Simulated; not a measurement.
Nudged elastic band of SnSi$_{30}$C$_{32}$ (charge −1) (part 2 of 4)

Continued. System: SnSi$_{30}$C$_{32}$ (defect cell, 63 atoms in the cell, total charge −1). Method: DFT, PBEsol, PAW, plane waves; cutoff 420 eV, 1×1×1 k-mesh, Fermi–Dirac smearing of 0.01 eV.

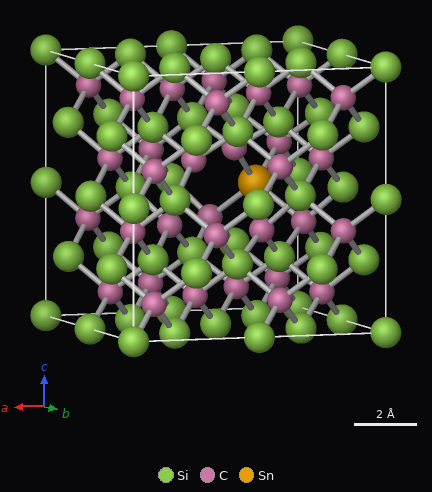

The input geometry (ball-and-stick view of the cell of the calculation, seen at an oblique angle). An atom can appear more than once, as a periodic image.

### Log, continued
```
NEB image 6, for its relaxation
preconditioner: auto → Resta (q_TF=auto, 2.339 Å⁻¹)  ε∞=4.6  [insulator: Δε(μ)=0.343 eV  Ē_g=12.372 eV  σ=0.010 eV  W_gap=1.00  n_scr=146 (ndim 8)  ℏωp=23.4 eV  f_vac=0.000  D(μ)=0.00/eV (n_scr^D=0)  ε∞_Penn≈4.6]
spin=Collinear: Resta preconditioning applied to the charge; magnetization (m = ρ↑ − ρ↓) channel mixes plain (no charge-response kernel on spin).
NEB image 6, for its relaxation
preconditioner: auto → Resta (q_TF=auto, 2.339 Å⁻¹)  ε∞=4.6  [insulator: Δε(μ)=0.347 eV  Ē_g=12.343 eV  σ=0.010 eV  W_gap=1.00  n_scr=146 (ndim 8)  ℏωp=23.4 eV  f_vac=0.000  D(μ)=0.00/eV (n_scr^D=0)  ε∞_Penn≈4.6]
spin=Collinear: Resta preconditioning applied to the charge; magnetization (m = ρ↑ − ρ↓) channel mixes plain (no charge-response kernel on spin).
NEB image 6, for its relaxation
preconditioner: auto → Resta (q_TF=auto, 2.339 Å⁻¹)  ε∞=4.6  [insulator: Δε(μ)=0.464 eV  Ē_g=12.349 eV  σ=0.010 eV  W_gap=1.00  n_scr=146 (ndim 8)  ℏωp=23.4 eV  f_vac=0.000  D(μ)=0.00/eV (n_scr^D=0)  ε∞_Penn≈4.6]
spin=Collinear: Resta preconditioning applied to the charge; magnetization (m = ρ↑ − ρ↓) channel mixes plain (no charge-response kernel on spin).
NEB image 6, for its relaxation
preconditioner: auto → Resta (q_TF=auto, 2.339 Å⁻¹)  ε∞=4.6  [insulator: Δε(μ)=0.446 eV  Ē_g=12.343 eV  σ=0.010 eV  W_gap=1.00  n_scr=146 (ndim 8)  ℏωp=23.4 eV  f_vac=0.000  D(μ)=0.00/eV (n_scr^D=0)  ε∞_Penn≈4.6]
spin=Collinear: Resta preconditioning applied to the charge; magnetization (m = ρ↑ − ρ↓) channel mixes plain (no charge-response kernel on spin).
NEB image 6, for its relaxation
preconditioner: auto → Resta (q_TF=auto, 2.339 Å⁻¹)  ε∞=4.6  [insulator: Δε(μ)=0.440 eV  Ē_g=12.344 eV  σ=0.010 eV  W_gap=1.00  n_scr=146 (ndim 8)  ℏωp=23.4 eV  f_vac=0.000  D(μ)=0.00/eV (n_scr^D=0)  ε∞_Penn≈4.6]
spin=Collinear: Resta preconditioning applied to the charge; magnetization (m = ρ↑ − ρ↓) channel mixes plain (no charge-response kernel on spin).
NEB image 6, for its relaxation
preconditioner: auto → Resta (q_TF=auto, 2.339 Å⁻¹)  ε∞=4.6  [insulator: Δε(μ)=0.449 eV  Ē_g=12.344 eV  σ=0.010 eV  W_gap=1.00  n_scr=146 (ndim 8)  ℏωp=23.4 eV  f_vac=0.000  D(μ)=0.00/eV (n_scr^D=0)  ε∞_Penn≈4.6]
spin=Collinear: Resta preconditioning applied to the charge; magnetization (m = ρ↑ − ρ↓) channel mixes plain (no charge-response kernel on spin).
NEB image 6
preconditioner: auto → Resta (q_TF=auto, 2.339 Å⁻¹)  ε∞=4.6  [insulator: Δε(μ)=0.447 eV  Ē_g=12.344 eV  σ=0.010 eV  W_gap=1.00  n_scr=146 (ndim 8)  ℏωp=23.4 eV  f_vac=0.000  D(μ)=0.00/eV (n_scr^D=0)  ε∞_Penn≈4.6]
spin=Collinear: Resta preconditioning applied to the charge; magnetization (m = ρ↑ − ρ↓) channel mixes plain (no charge-response kernel on spin).
NSCF: frozen V_eff on 1 k-points
NEB end point (image 6): relaxed in 37 SCF iterations, 1.092767 eV lower, largest move of an atom 0.258 Å; moment 3.000 (absolute 3.184) to 3.000 (absolute 3.177) μB; not tested for a saddle point
NEB image 1
preconditioner: auto → Resta (q_TF=auto, 2.339 Å⁻¹)  ε∞=4.2  [insulator: Δε(μ)=0.117 eV  Ē_g=13.099 eV  σ=0.010 eV  W_gap=0.99  n_scr=146 (ndim 8)  ℏωp=23.4 eV  f_vac=0.000  D(μ)=0.58/eV (n_scr^D=0)  ε∞_Penn≈4.2]
spin=Collinear: Resta preconditioning applied to the charge; magnetization (m = ρ↑ − ρ↓) channel mixes plain (no charge-response kernel on spin).
Mixer restart at iter 12: flushing history
spin-set hold released at iteration 12 (site moments contracting): the magnetisation degrees of freedom join the quasi-Newton model from the next iteration; the mixer history was flushed
NEB image 2
preconditioner: auto → Resta (q_TF=auto, 2.339 Å⁻¹)  ε∞=4.2  [insulator: Δε(μ)=0.039 eV  Ē_g=13.144 eV  σ=0.010 eV  W_gap=0.75  n_scr=146 (ndim 8)  ℏωp=23.4 eV  f_vac=0.000  D(μ)=21.79/eV (n_scr^D=170)  ε∞_Penn≈4.2]
spin=Collinear: Resta preconditioning applied to the charge; magnetization (m = ρ↑ − ρ↓) channel mixes plain (no charge-response kernel on spin).
Mixer restart at iter 13: flushing history
spin-set hold released at iteration 13 (site moments contracting): the magnetisation degrees of freedom join the quasi-Newton model from the next iteration; the mixer history was flushed
NEB image 3
preconditioner: auto → Resta (q_TF=auto, 2.339 Å⁻¹)  ε∞=4.2  [insulator: Δε(μ)=0.037 eV  Ē_g=13.048 eV  σ=0.010 eV  W_gap=0.73  n_scr=146 (ndim 8)  ℏωp=23.3 eV  f_vac=0.000  D(μ)=23.61/eV (n_scr^D=178)  ε∞_Penn≈4.2]
spin=Collinear: Resta preconditioning applied to the charge; magnetization (m = ρ↑ − ρ↓) channel mixes plain (no charge-response kernel on spin).
Mixer restart at iter 15: flushing history
spin-set hold released at iteration 15 (site moments' squared step at or under half its running peak, from the soft ceiling on): the magnetisation degrees of freedom join the quasi-Newton model from the next iteration; the mixer history was flushed
NEB image 4
preconditioner: auto → Resta (q_TF=auto, 2.339 Å⁻¹)  ε∞=4.2  [insulator: Δε(μ)=0.095 eV  Ē_g=13.149 eV  σ=0.010 eV  W_gap=0.98  n_scr=146 (ndim 8)  ℏωp=23.4 eV  f_vac=0.000  D(μ)=1.82/eV (n_scr^D=0)  ε∞_Penn≈4.2]
spin=Collinear: Resta preconditioning applied to the charge; magnetization (m = ρ↑ − ρ↓) channel mixes plain (no charge-response kernel on spin).
Mixer restart at iter 15: flushing history
spin-set hold released at iteration 15 (site moments' squared step at or under half its running peak, from the soft ceiling on): the magnetisation degrees of freedom join the quasi-Newton model from the next iteration; the mixer history was flushed
NEB image 5
preconditioner: auto → Resta (q_TF=auto, 2.339 Å⁻¹)  ε∞=4.2  [insulator: Δε(μ)=0.032 eV  Ē_g=13.102 eV  σ=0.010 eV  W_gap=0.66  n_scr=146 (ndim 8)  ℏωp=23.4 eV  f_vac=0.000  D(μ)=27.90/eV (n_scr^D=250)  ε∞_Penn≈4.2]
spin=Collinear: Resta preconditioning applied to the charge; magnetization (m = ρ↑ − ρ↓) channel mixes plain (no charge-response kernel on spin).
Mixer restart at iter 14: flushing history
spin-set hold released at iteration 14 (site moments contracting): the magnetisation degrees of freedom join the quasi-Newton model from the next iteration; the mixer history was flushed
the starting moments were not kept: 2 of 8 ended reversed and 3 kept their direction, counting a site from 0.1 of the cell's largest site moment. The largest reversed, site 39 (counted from 0, in the order of the report's site_moments_mub), started with +0.125 μB and closes at -1.8e-1 μB in its sphere.
NEB iter   1: max|band force component| = 7.747e1 eV/Å  barrier→ = 19.0656 eV  barrier← = 19.0197 eV  Δτ_max = 0.1965 Å  (167 SCF iters)
  M     (μB):  +3.0000  +3.0000  +3.0000  +3.0000  +1.0000  +1.0000  +3.0000
  M_abs (μB):   3.1793   3.1736   3.1679   3.1856   3.0557   2.4643   3.1772
NEB image 1
preconditioner: auto → Resta (q_TF=auto, 2.339 Å⁻¹)  ε∞=4.6  [insulator: Δε(μ)=0.322 eV  Ē_g=12.336 eV  σ=0.010 eV  W_gap=1.00  n_scr=146 (ndim 8)  ℏωp=23.4 eV  f_vac=0.000  D(μ)=0.00/eV (n_scr^D=0)  ε∞_Penn≈4.6]
spin=Collinear: Resta preconditioning applied to the charge; magnetization (m = ρ↑ − ρ↓) channel mixes plain (no charge-response kernel on spin).
NEB image 2
preconditioner: auto → Resta (q_TF=auto, 2.339 Å⁻¹)  ε∞=4.6  [insulator: Δε(μ)=0.135 eV  Ē_g=12.338 eV  σ=0.010 eV  W_gap=1.00  n_scr=146 (ndim 8)  ℏωp=23.4 eV  f_vac=0.000  D(μ)=0.24/eV (n_scr^D=0)  ε∞_Penn≈4.6]
spin=Collinear: Resta preconditioning applied to the charge; magnetization (m = ρ↑ − ρ↓) channel mixes plain (no charge-response kernel on spin).
NEB image 3
preconditioner: auto → Resta (q_TF=auto, 2.339 Å⁻¹)  ε∞=4.6  [insulator: Δε(μ)=0.167 eV  Ē_g=12.340 eV  σ=0.010 eV  W_gap=1.00  n_scr=146 (ndim 8)  ℏωp=23.4 eV  f_vac=0.000  D(μ)=0.05/eV (n_scr^D=0)  ε∞_Penn≈4.6]
spin=Collinear: Resta preconditioning applied to the charge; magnetization (m = ρ↑ − ρ↓) channel mixes plain (no charge-response kernel on spin).
NEB image 4
preconditioner: auto → Resta (q_TF=auto, 2.339 Å⁻¹)  ε∞=4.6  [insulator: Δε(μ)=0.417 eV  Ē_g=12.346 eV  σ=0.010 eV  W_gap=1.00  n_scr=146 (ndim 8)  ℏωp=23.4 eV  f_vac=0.000  D(μ)=0.00/eV (n_scr^D=0)  ε∞_Penn≈4.6]
spin=Collinear: Resta preconditioning applied to the charge; magnetization (m = ρ↑ − ρ↓) channel mixes plain (no charge-response kernel on spin).
the starting moments were not kept: 2 of 8 ended reversed and 3 kept their direction, counting a site from 0.1 of the cell's largest site moment. The largest reversed, site 37 (counted from 0, in the order of the report's site_moments_mub), started with +0.125 μB and closes at -2.6e-1 μB in its sphere.
NEB image 5
preconditioner: auto → Resta (q_TF=auto, 2.339 Å⁻¹)  ε∞=4.6  [insulator: Δε(μ)=0.523 eV  Ē_g=12.335 eV  σ=0.010 eV  W_gap=1.00  n_scr=146 (ndim 8)  ℏωp=23.4 eV  f_vac=0.000  D(μ)=0.00/eV (n_scr^D=0)  ε∞_Penn≈4.6]
spin=Collinear: Resta preconditioning applied to the charge; magnetization (m = ρ↑ − ρ↓) channel mixes plain (no charge-response kernel on spin).
the starting moments were not kept: 2 of 8 ended reversed and 3 kept their direction, counting a site from 0.1 of the cell's largest site moment. The largest reversed, site 39 (counted from 0, in the order of the report's site_moments_mub), started with +0.125 μB and closes at -2.9e-1 μB in its sphere.
NEB iter   2: max|band force component| = 1.461e1 eV/Å  barrier→ = 4.3140 eV  barrier← = 4.2682 eV  Δτ_max = 0.0853 Å  (53 SCF iters)
[... from here on the SCF iterations and repeated set-up lines of each step are left out, up to the last step ...]
NEB image 1
NEB image 2
NEB image 3
NEB image 4
NEB image 5
NEB iter   3: max|band force component| = 8.636e0 eV/Å  barrier→ = 3.1732 eV  barrier← = 3.1273 eV  Δτ_max = 0.0736 Å  (49 SCF iters)
NEB image 1
NEB image 2
NEB image 3
NEB image 4
NEB image 5
NEB iter   4: max|band force component| = 3.054e0 eV/Å  barrier→ = 2.4450 eV  barrier← = 2.3991 eV  Δτ_max = 0.0443 Å  (50 SCF iters)
NEB image 1
NEB image 2
NEB image 3
NEB image 4
NEB image 5
NEB iter   5: max|band force component| = 1.244e0 eV/Å  barrier→ = 2.3030 eV  barrier← = 2.2571 eV  Δτ_max = 0.0785 Å  (47 SCF iters)
NEB image 1
NEB image 2
NEB image 3
NEB image 4
NEB image 5
NEB iter   6: max|band force component| = 2.143e-1 eV/Å  barrier→ = 2.2420 eV  barrier← = 2.1961 eV  CI = image 3  Δτ_max = 0.0722 Å  (51 SCF iters)
NEB image 1
NEB image 2
NEB image 3
NEB image 4
NEB image 5
NEB iter   7: max|band force component| = 4.377e-1 eV/Å  barrier→ = 2.2288 eV  barrier← = 2.1829 eV  CI = image 3  Δτ_max = 0.0362 Å  (55 SCF iters)
NEB image 1
NEB image 2
NEB image 3
NEB image 4
NEB image 5
NEB iter   8: max|band force component| = 5.401e-1 eV/Å  barrier→ = 2.2192 eV  barrier← = 2.1733 eV  CI = image 3  Δτ_max = 0.0723 Å  (44 SCF iters)
NEB image 1
NEB image 2
NEB image 3
NEB image 4
NEB image 5
NEB iter   9: max|band force component| = 5.251e-1 eV/Å  barrier→ = 2.2027 eV  barrier← = 2.1568 eV  CI = image 3  Δτ_max = 0.1419 Å  (45 SCF iters)
NEB image 1
NEB image 2
NEB image 3
NEB image 4
NEB image 5
NEB iter  10: max|band force component| = 6.735e-1 eV/Å  barrier→ = 2.2037 eV  barrier← = 2.1578 eV  CI = image 3  Δτ_max = 0.1457 Å  (45 SCF iters)
NEB image 1
NEB image 2
NEB image 3
NEB image 4
NEB image 5
NEB iter  11: max|band force component| = 2.049e-1 eV/Å  barrier→ = 2.1882 eV  barrier← = 2.1424 eV  CI = image 3  Δτ_max = 0.1947 Å  (46 SCF iters)
NEB image 1
NEB image 2
NEB image 3
NEB image 4
NEB image 5
NEB iter  12: max|band force component| = 8.601e-1 eV/Å  barrier→ = 2.2047 eV  barrier← = 2.1588 eV  CI = image 3  Δτ_max = 0.1005 Å  (59 SCF iters)
NEB image 1
NEB image 2
NEB image 3
NEB image 4
NEB image 5
NEB iter  13: max|band force component| = 5.582e-1 eV/Å  barrier→ = 2.1821 eV  barrier← = 2.1363 eV  CI = image 3  Δτ_max = 0.1983 Å  (45 SCF iters)
NEB image 1
NEB image 2
NEB image 3
NEB image 4
NEB image 5
NEB iter  14: max|band force component| = 2.486e0 eV/Å  barrier→ = 3.2120 eV  barrier← = 3.1661 eV  CI = image 2  Δτ_max = 0.0992 Å  (48 SCF iters)
NEB image 1
NEB image 2
NEB image 3
NEB image 4
NEB image 5
NEB iter  15: max|band force component| = 9.261e-1 eV/Å  barrier→ = 2.3806 eV  barrier← = 2.3347 eV  CI = image 2  Δτ_max = 0.1992 Å  (45 SCF iters)
NEB image 1
NEB image 2
NEB image 3
NEB image 4
NEB image 5
NEB iter  16: max|band force component| = 6.305e-1 eV/Å  barrier→ = 2.3225 eV  barrier← = 2.2767 eV  CI = image 2  Δτ_max = 0.1959 Å  (53 SCF iters)
NEB image 1
NEB image 2
NEB image 3
NEB image 4
NEB image 5
NEB iter  17: max|band force component| = 8.398e-1 eV/Å  barrier→ = 2.3261 eV  barrier← = 2.2803 eV  CI = image 4  Δτ_max = 0.1007 Å  (58 SCF iters)
NEB image 1
NEB image 2
NEB image 3
NEB image 4
NEB image 5
NEB iter  18: max|band force component| = 4.289e-1 eV/Å  barrier→ = 2.2828 eV  barrier← = 2.2369 eV  CI = image 4  Δτ_max = 0.1010 Å  (55 SCF iters)
NEB image 1
NEB image 2
NEB image 3
NEB image 4
NEB image 5
NEB iter  19: max|band force component| = 4.406e-1 eV/Å  barrier→ = 2.2569 eV  barrier← = 2.2110 eV  CI = image 4  Δτ_max = 0.0502 Å  (60 SCF iters)
NEB image 1
NEB image 2
NEB image 3
NEB image 4
NEB image 5
NEB iter  20: max|band force component| = 5.206e-1 eV/Å  barrier→ = 2.2590 eV  barrier← = 2.2131 eV  CI = image 4  Δτ_max = 0.0250 Å  (51 SCF iters)
NEB image 1
NEB image 2
NEB image 3
NEB image 4
NEB image 5
NEB iter  21: max|band force component| = 2.731e-1 eV/Å  barrier→ = 2.2549 eV  barrier← = 2.2091 eV  CI = image 4  Δτ_max = 0.0502 Å  (49 SCF iters)
NEB image 1
NEB image 2
NEB image 3
NEB image 4
NEB image 5
NEB iter  22: max|band force component| = 1.800e-1 eV/Å  barrier→ = 2.2542 eV  barrier← = 2.2084 eV  CI = image 4  Δτ_max = 0.0499 Å  (48 SCF iters)
NEB image 1
NEB image 2
NEB image 3
NEB image 4
NEB image 5
NEB iter  23: max|band force component| = 9.073e-2 eV/Å  barrier→ = 2.2540 eV  barrier← = 2.2081 eV  CI = image 4  Δτ_max = 0.1001 Å  (48 SCF iters)
NEB image 1
NEB image 2
NEB image 3
NEB image 4
NEB image 5
NEB iter  24: max|band force component| = 2.121e-1 eV/Å  barrier→ = 2.2539 eV  barrier← = 2.2080 eV  CI = image 4  Δτ_max = 0.0497 Å  (47 SCF iters)
NEB image 1
NEB image 2
NEB image 3
NEB image 4
NEB image 5
NEB iter  25: max|band force component| = 2.649e-1 eV/Å  barrier→ = 2.2538 eV  barrier← = 2.2080 eV  CI = image 4  Δτ_max = 0.0695 Å  (45 SCF iters)
NEB image 1
NEB image 2
NEB image 3
NEB image 4
NEB image 5
NEB iter  26: max|band force component| = 1.878e-1 eV/Å  barrier→ = 2.2538 eV  barrier← = 2.2080 eV  CI = image 4  Δτ_max = 0.0992 Å  (44 SCF iters)
NEB image 1
NEB image 2
NEB image 3
NEB image 4
NEB image 5
NEB iter  27: max|band force component| = 1.944e-1 eV/Å  barrier→ = 2.2538 eV  barrier← = 2.2080 eV  CI = image 4  Δτ_max = 0.0995 Å  (43 SCF iters)
NEB image 1
NEB image 2
NEB image 3
NEB image 4
NEB image 5
NEB iter  28: max|band force component| = 1.191e-1 eV/Å  barrier→ = 2.2538 eV  barrier← = 2.2080 eV  CI = image 4  Δτ_max = 0.0606 Å  (43 SCF iters)
NEB image 1
NEB image 2
NEB image 3
NEB image 4
NEB image 5
NEB iter  29: max|band force component| = 2.739e-1 eV/Å  barrier→ = 2.2538 eV  barrier← = 2.2080 eV  CI = image 4  Δτ_max = 0.0635 Å  (39 SCF iters)
NEB image 1
NEB image 2
NEB image 3
NEB image 4
NEB image 5
NEB image 1
NEB image 2
NEB image 3
NEB image 5
NEB image 4
NEB iter  30: max|band force component| = 5.159e-2 eV/Å  barrier→ = 2.2538 eV  barrier← = 2.2080 eV  CI = image 4  Δτ_max = 0.0000 Å  (37 SCF iters)
NEB image 0, for a test of the images' electronic states
NEB image 4, for a test of the images' electronic states
NEB image 6, for a test of the images' electronic states
NEB image 2, for a test of the images' electronic states
NEB image 5, for a test of the images' electronic states
NEB image 1, for a test of the images' electronic states
NEB image 2, for a test of the images' electronic states
NEB image 3, for a test of the images' electronic states
NEB image 4, for a test of the images' electronic states
NEB image 5, for a test of the images' electronic states
NEB image 6, for a test of the images' electronic states
NEB image 5, for a test of the images' electronic states
NEB image 4, for a test of the images' electronic states
NEB image 3, for a test of the images' electronic states
NEB image 2, for a test of the images' electronic states
NEB image 1, for a test of the images' electronic states
NEB image 0, for a test of the images' electronic states
NEB image 2, for a test of the images' electronic states
NEB image 1, for a test of the images' electronic states
NEB image 4, for a test of the images' electronic states
NEB iter  31: max|band force component| = 5.071e-1 eV/Å  barrier→ = 2.2484 eV  barrier← = 2.2025 eV  Δτ_max = 0.1680 Å  (0 SCF iters)
NEB image 1
NEB image 2
NEB image 3
NEB image 4
NEB image 5
NEB iter  32: max|band force component| = 8.235e-1 eV/Å  barrier→ = 2.2862 eV  barrier← = 2.2404 eV  Δτ_max = 0.0844 Å  (53 SCF iters)
NEB image 1
NEB image 2
NEB image 3
NEB image 4
NEB image 5
NEB iter  33: max|band force component| = 3.023e-1 eV/Å  barrier→ = 2.2376 eV  barrier← = 2.1917 eV  CI = image 4  Δτ_max = 0.1686 Å  (53 SCF iters)
NEB image 1
NEB image 2
NEB image 3
NEB image 4
NEB image 5
NEB iter  34: max|band force component| = 4.163e-1 eV/Å  barrier→ = 2.2524 eV  barrier← = 2.2066 eV  CI = image 4  Δτ_max = 0.0703 Å  (60 SCF iters)
NEB image 1
NEB image 2
NEB image 3
NEB image 4
NEB image 5
NEB iter  35: max|band force component| = 1.127e-1 eV/Å  barrier→ = 2.2485 eV  barrier← = 2.2027 eV  CI = image 4  Δτ_max = 0.0476 Å  (53 SCF iters)
NEB image 1
NEB image 2
NEB image 3
NEB image 4
NEB image 5
NEB iter  36: max|band force component| = 1.931e-1 eV/Å  barrier→ = 2.2480 eV  barrier← = 2.2022 eV  CI = image 4  Δτ_max = 0.0239 Å  (48 SCF iters)
NEB image 1
NEB image 2
NEB image 3
NEB image 4
NEB image 5
NEB image 1
NEB image 2
NEB image 3
NEB image 5
NEB image 4
NEB iter  37: max|band force component| = 2.725e-2 eV/Å  barrier→ = 2.2480 eV  barrier← = 2.2021 eV  CI = image 4  Δτ_max = 0.0000 Å  (46 SCF iters)
NEB image 1, for a test of the images' electronic states
NEB image 2, for a test of the images' electronic states
NEB image 3, for a test of the images' electronic states
NEB image 4, for a test of the images' electronic states
NEB image 5, for a test of the images' electronic states
NEB image 6, for a test of the images' electronic states
NEB image 5, for a test of the images' electronic states
NEB image 4, for a test of the images' electronic states
NEB image 3, for a test of the images' electronic states
NEB image 2, for a test of the images' electronic states
NEB image 1, for a test of the images' electronic states
NEB image 0, for a test of the images' electronic states
NEB image 2, for a test of the images' electronic states
NEB image 4, for a test of the images' electronic states
NEB image 5, for a test of the images' electronic states
NEB image 3, for a test of the images' electronic states
NEB image 1, for a test of the images' electronic states
NEB iter  38: max|band force component| = 4.054e-2 eV/Å  barrier→ = 2.2480 eV  barrier← = 2.2021 eV  CI = image 4  Δτ_max = 0.0000 Å  (0 SCF iters)
  M     (μB):  +3.0000  -1.0000  +1.0038  +1.0000  +1.9241  +1.0000  +3.0000
  M_abs (μB):   3.1793   2.2916   1.5430   1.0962   2.0471   2.9590   3.1772
NEB image 4, for a test of the images' electronic states
```

Time and hardware: the PBEsol path search behind this (63 atoms in its input) took 5.5 min of wall time on one NVIDIA H100 GPU, with 4 threads of AMD EPYC 7R13. Command: `dft run in.yaml --threads 4 --pin off --max-ram 42750MiB --runs-dir r --events-out ev --progress --plain --backend cuda --devices 0, --max-vram 37GiB`. The host was shared, and the program was a development build.
